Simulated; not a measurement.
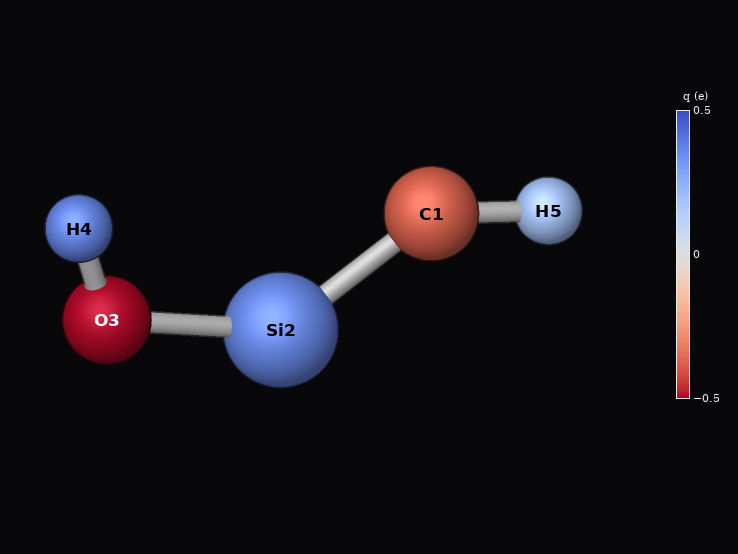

Atoms are coloured by their Mulliken charges. Computed geometry: PBE0-D4/def2-TZVP optimisation. No frequency run is at hand to confirm it as a minimum. Properties computed with RKS PBE0-D4/def2-TZVP.

Q: Which atom carries the highest charge (most positive or least negative)?

A: H4 (0.35 e).

Q: And the lowest?

A: O3 (−0.50 e).

List the Mulliken charges.

| atom | value (e) |
| --- | --- |
| C1 | −0.36 |
| Si2 | 0.34 |
| O3 | −0.50 |
| H4 | 0.35 |
| H5 | 0.17 |

Mulliken values depend strongly on the basis set and can even reverse the polarity of a bond.

Cost: the PBE0-D4/def2-TZVP run behind this (5 atoms in its input) took 24 s (wall time) on 2 threads of Arm Neoverse V1. The host was shared, so the time is rough. The program was a development build.
